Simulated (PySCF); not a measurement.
# C4H12BN: NMR shifts and electronic excitations

What NMR shifts and electronic excitations should C4H12BN (`[NH3+][BH2-]C1CCC1`) show?

The runs use PySCF 2.14.0, with density-fitted response routines of our own; the level of theory stands in each step. All values are computed, except where a source is named. Atoms are numbered from 0 throughout.

## Step 1: The molecule as given

18 atoms, charge 0, multiplicity 1; geometry from: GFN2-xTB, normal-mode sample at 1000 K. It lies 9.02 eV above the xTB minimum.

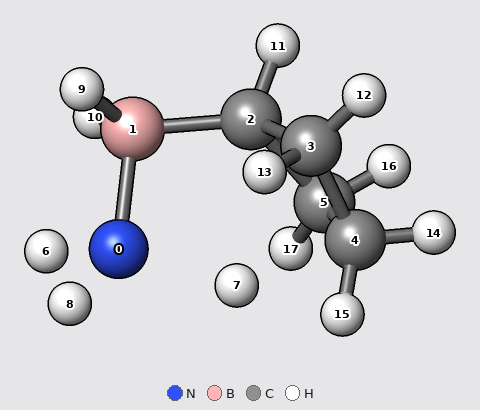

As it starts; nitrogen blue, boron pink, carbon grey, hydrogen white, atoms numbered.

Some bonds of this displaced geometry are stretched far past the usual lengths or broken, so the values below are those of the distortion, not of the molecule at rest.

## Step 2: NMR shieldings: PBE0/pcSseg-1

The job: settings as JSON, then the geometry in Å.

```
{"job": {"kind": "nmr", "xc": "PBE0", "basis": "pcSseg-1"}, "charge": 0, "multiplicity": 1}
N      1.656647     0.571300    -0.610492
B      1.475380    -0.713460     0.471867
C     -0.115290    -0.747927     0.613155
C     -0.923632     0.487479     1.017386
C     -1.525335     0.623196    -0.413499
C     -1.111194    -0.685281    -0.686607
H      2.633240     1.616762     0.052526
H      0.068093     1.085419    -0.848203
H      2.308951    -0.052447    -1.920259
H      2.160396    -0.231562     1.436916
H      1.978523    -1.617110     0.058912
H     -0.476071    -1.634985     1.213764
H     -1.633723     0.421669     1.793202
H     -0.298291     1.451712     1.238404
H     -2.579373     0.469865    -0.392415
H     -1.355287     1.514613    -1.023234
H     -1.976504    -1.156282    -0.412186
H     -0.663866    -1.059864    -1.689033
```

Level: GIAO PBE0/pcSseg-1 NMR shielding, non-relativistic, gas phase.

The program printed:

```text
coarse grid: 13936 points
cycle   1  E = -238.3965070045  dE =  4.518e-01  |g| = 5.319e-01  |ddm| = 3.567e+00
cycle   2  E = -238.3271744843  dE =  6.933e-02  |g| = 7.225e-01  |ddm| = 1.721e+00
cycle   3  E = -238.4789484302  dE = -1.518e-01  |g| = 2.675e-01  |ddm| = 1.102e+00
cycle   4  E = -238.4936547904  dE = -1.471e-02  |g| = 9.634e-02  |ddm| = 2.221e-01
cycle   5  E = -238.4957295026  dE = -2.075e-03  |g| = 2.877e-02  |ddm| = 9.116e-02
cycle   6  E = -238.4959583835  dE = -2.289e-04  |g| = 3.883e-03  |ddm| = 3.024e-02
cycle   7  E = -238.4959625542  dE = -4.171e-06  |g| = 1.128e-03  |ddm| = 4.698e-03
final grid: 131496 points
cycle   8  E = -238.5301478455  dE = -2.699e-05  |g| = 1.375e-02  |ddm| = 4.798e-02
cycle   9  E = -238.5299077509  dE =  2.401e-04  |g| = 3.404e-02  |ddm| = 3.621e-02
cycle  10  E = -238.5301932895  dE = -2.855e-04  |g| = 4.409e-03  |ddm| = 2.500e-02
cycle  11  E = -238.5301980926  dE = -4.803e-06  |g| = 5.159e-04  |ddm| = 3.760e-03
cycle  12  E = -238.5301981673  dE = -7.471e-08  |g| = 1.194e-04  |ddm| = 7.490e-04
cycle  13  E = -238.5301981730  dE = -5.754e-09  |g| = 4.283e-05  |ddm| = 2.417e-04
cycle  14  E = -238.5301981737  dE = -7.269e-10  |g| = 1.016e-05  |ddm| = 8.136e-05
converged SCF energy = -238.5301981737

GIAO shielding tensors (ppm)
atom      isotropic    diamagn.    paramagn.     s11        s22        s33       span
  0 N     -187.939     314.417    -502.356   -247.003   -204.020   -112.793    134.210
  1 B       81.507     183.747    -102.240     55.995     61.463    127.062     71.067
  2 C      141.076     244.394    -103.318    128.832    134.793    159.602     30.770
  3 C      156.384     249.935     -93.552    124.924    161.902    182.325     57.400
  4 C      156.701     257.848    -101.147    145.347    151.893    172.862     27.515
  5 C      163.913     249.113     -85.200    131.671    168.863    191.206     59.535
  6 H       17.629      18.232      -0.603     15.639     17.793     19.455      3.816
  7 H       12.791      18.601      -5.810      6.824     11.960     19.590     12.766
  8 H       18.138      18.257      -0.120     17.169     17.638     19.606      2.437
  9 H       26.021      28.272      -2.251     22.306     25.773     29.985      7.679
 10 H       27.659      30.837      -3.178     23.700     27.933     31.343      7.643
 11 H       28.678      29.874      -1.196     25.479     27.550     33.005      7.526
 12 H       28.940      31.632      -2.692     26.364     26.925     33.529      7.166
 13 H       26.713      29.207      -2.494     23.729     25.076     31.335      7.605
 14 H       26.864      31.154      -4.291     20.088     27.404     33.099     13.011
 15 H       30.205      30.600      -0.395     27.006     28.224     35.386      8.380
 16 H       28.756      34.162      -5.406     23.918     29.099     33.252      9.335
 17 H       27.507      28.936      -1.429     24.354     25.011     33.157      8.803
```

Wall time 19 s (1 thread, shared host).

Shifts follow as δ = σ(reference) − σ, with reference shieldings (ppm) from runs at the same level and on the same kind of geometry: 1H TMS 31.72, 13C TMS 186.9, 15N NH3 267.7, 11B BF3·OEt2 100.1. The references are single molecules in the gas phase, so shifts against H2O, NH3 or PH3 are not on the usual liquid scales. Each atom is listed at this fixed geometry, with no averaging over motion; a spectrum would average atoms that exchange fast.

```tsv
atoms	σ (ppm)	δ (ppm)
C2	141.1	45.8
C3	156.4	30.5
C4	156.7	30.2
C5	163.9	23.0
H7	12.79	18.93
H6	17.63	14.09
H8	18.14	13.58
H9	26.02	5.70
H13	26.71	5.00
H14	26.86	4.85
H17	27.51	4.21
H10	27.66	4.06
H11	28.68	3.04
H16	28.76	2.96
H12	28.94	2.78
H15	30.21	1.51
N0	-187.9	455.7
B1	81.5	18.6
```

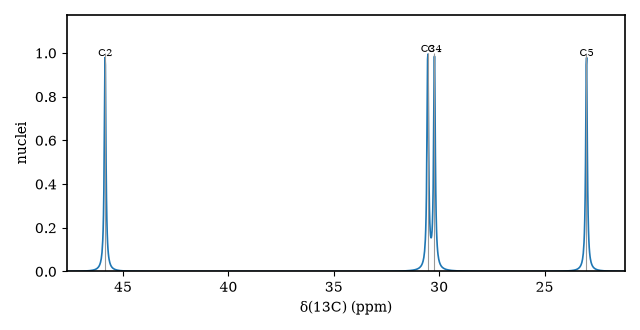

13C lines at the computed shifts, without couplings. Lines are broadened to a width of 0.09 ppm (Lorentzian).

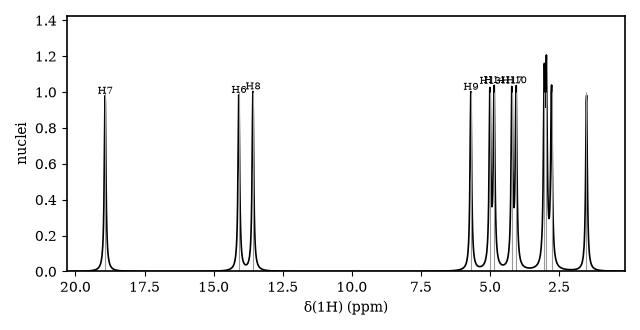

1H lines at the computed shifts, without couplings. Lines are broadened to a width of 0.07 ppm (Lorentzian).

The run also stored atomic charges by several schemes (e):

```tsv
atoms	Mulliken	IAO	Hirshfeld	ESP fit
N0	-0.60	-0.28	-0.09	-0.83
B1	0.28	-0.18	-0.06	0.10
C2	-0.46	-0.22	-0.10	-0.03
C3	-0.16	-0.25	-0.06	-0.27
C4	-0.37	-0.32	-0.08	-0.11
C5	-0.14	-0.27	-0.09	-0.42
```

IAO charges:

N0 -0.28; B1 -0.18; C2 -0.22; C3 -0.25; C4 -0.32; C5 -0.27; H6 0.18; H7 0.26; H8 0.15; H9 -0.04; H10 -0.01; H11 0.12; H12 0.15; H13 0.10; H14 0.18; H15 0.16; H16 0.16; H17 0.11

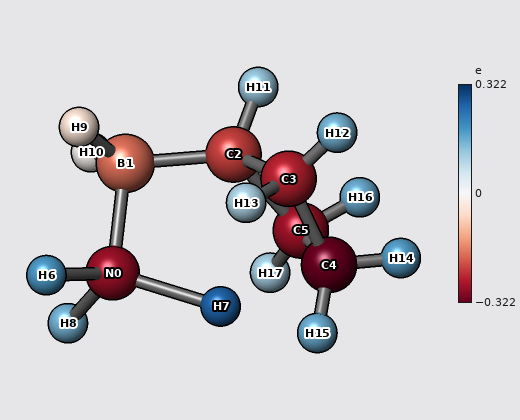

IAO charges, as colours on the atoms.

Mayer bond orders: N0–B1 0.50, B1–C2 0.85, C2–C3 0.99, C3–C4 1.02, C4–C5 0.96, C5–C2 1.02.

Ring of atoms C2, C3, C4, C5: NICS(0) 3.6, NICS(1) 1.9, NICS(1)zz 3.8 ppm.

## Step 3: Excited states and response: B3LYP/def2-SVPD

Settings changed since step 2:

```diff
@@ -1,2 +1,2 @@
-{"job": {"kind": "nmr", "xc": "PBE0", "basis": "pcSseg-1"}, "charge": 0, "multiplicity": 1}
+{"job": {"kind": "uv", "xc": "B3LYP", "basis": "def2-SVPD", "nstates": 5, "ntriplets": 2}, "charge": 0, "multiplicity": 1}
 N      1.656647     0.571300    -0.610492
```

Method: TDDFT B3LYP/def2-SVPD, vertical, gas phase, core orbitals frozen in the response.

The program printed:

```text
coarse grid: 13936 points
cycle   1  E = -238.5548530580  dE =  3.790e-01  |g| = 5.599e-01  |ddm| = 7.958e+00
cycle   2  E = -238.3698005599  dE =  1.851e-01  |g| = 9.383e-01  |ddm| = 3.818e+00
cycle   3  E = -238.6447078231  dE = -2.749e-01  |g| = 2.969e-01  |ddm| = 2.521e+00
cycle   4  E = -238.6619931616  dE = -1.729e-02  |g| = 1.374e-01  |ddm| = 4.789e-01
cycle   5  E = -238.6662223397  dE = -4.229e-03  |g| = 4.502e-02  |ddm| = 2.519e-01
cycle   6  E = -238.6668039553  dE = -5.816e-04  |g| = 5.948e-03  |ddm| = 1.149e-01
cycle   7  E = -238.6668140952  dE = -1.014e-05  |g| = 1.804e-03  |ddm| = 2.392e-02
cycle   8  E = -238.6668150451  dE = -9.500e-07  |g| = 7.063e-04  |ddm| = 6.761e-03
final grid: 131496 points
cycle   9  E = -238.7109986308  dE = -7.712e-05  |g| = 7.654e-03  |ddm| = 3.542e-01
cycle  10  E = -238.7109129784  dE =  8.565e-05  |g| = 1.990e-02  |ddm| = 3.638e-02
cycle  11  E = -238.7110120015  dE = -9.902e-05  |g| = 3.194e-03  |ddm| = 2.224e-02
cycle  12  E = -238.7110145316  dE = -2.530e-06  |g| = 4.841e-04  |ddm| = 5.215e-03
cycle  13  E = -238.7110145972  dE = -6.566e-08  |g| = 1.094e-04  |ddm| = 2.633e-03
cycle  14  E = -238.7110146016  dE = -4.425e-09  |g| = 3.939e-05  |ddm| = 6.245e-04
cycle  15  E = -238.7110146022  dE = -5.487e-10  |g| = 6.850e-06  |ddm| = 1.611e-04
converged SCF energy = -238.7110146022

Static polarisability (au): isotropic 96.015, principal 82.019 91.262 114.764

Singlet excitations
state   eV       nm        f      main configurations
  1   2.5119    493.6   0.00415   H->L 0.99
  2   3.0979    400.2   0.01981   H-1->L 0.98
  3   3.7074    334.4   0.01735   H-2->L 0.96
  4   3.9370    314.9   0.00378   H-3->L 0.82, H->L+2 0.09
  5   4.1203    300.9   0.01561   H->L+1 0.89

Triplet excitations (Tamm-Dancoff, eV): 2.1668 2.6187
```

It took 25 s on 1 thread, shared host.

The orbitals next to the gap, with their largest atomic shares:

```tsv
orbital	eV	atoms
HOMO−3	-8.13	N0 24 %, B1 14 %, C2 12 %
HOMO−2	-7.76	C2 23 %, C5 14 %, C3 10 %
HOMO−1	-7.18	B1 25 %, C2 22 %, H10 12 %
HOMO	-6.61	B1 24 %, H9 22 %, C2 12 %
LUMO	-3.19	N0 26 %, H6 22 %, H8 19 %
LUMO+1	-1.56	N0 43 %, H8 30 %, H6 18 %
LUMO+2	-1.33	N0 39 %, H7 18 %, H6 12 %
```

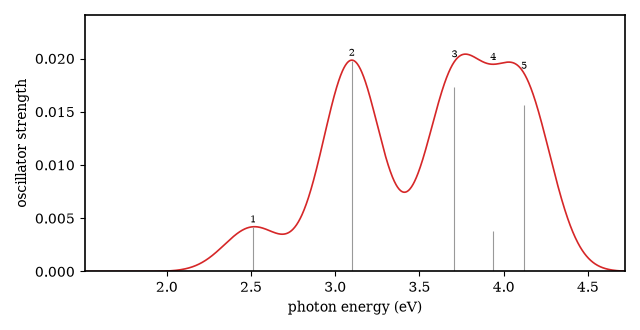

Absorption spectrum from the 5 singlet states computed; above the last one it falls off for lack of states. Lines are broadened to a width of 0.40 eV (Gaussian).

Further results of this job:

```tsv
property	computed
dipole moment (D)	3.91
polarisability (Å³)	14.23
HOMO–LUMO gap (eV)	3.42
−ε(HOMO) (eV)	6.61
```

## Step 4: Summary of results

| quantity | value |
| --- | --- |
| 13C shifts against TMS (PBE0/pcSseg-1) | 45.8, 30.5, 30.2, 23.0 ppm |
| 1H shifts against TMS (PBE0/pcSseg-1) | 18.93, 14.09, 13.58, 5.70, 5.00, 4.85, 4.21, 4.06, 3.04, 2.96, 2.78, 1.51 ppm |
| 15N shifts against NH3 (PBE0/pcSseg-1) | 455.7 ppm |
| 11B shifts against BF3·OEt2 (PBE0/pcSseg-1) | 18.6 ppm |
| lowest singlet (B3LYP/def2-SVPD) | 2.51 eV (494 nm), f = 0.004 |
| brightest single state of those computed | state 2, 3.10 eV, f = 0.020 |
| lowest triplet | 2.17 eV |

In words: Shifts at one fixed geometry are not the observed spectrum, which averages over the motion. At PBE0/pcSseg-1: The widest tensor belongs to N0: span 134 ppm, with a paramagnetic part of -502 ppm. The first singlet state (HOMO→LUMO 0.99) lies at 2.51 eV and is weak; of the 5 states computed, the strongest absorption comes from state 2 at 3.10 eV. State 2 absorbs in the visible (400 nm). The lowest triplet lies 0.35 eV below the lowest singlet (triplets in Tamm-Dancoff, singlets in full TDDFT).
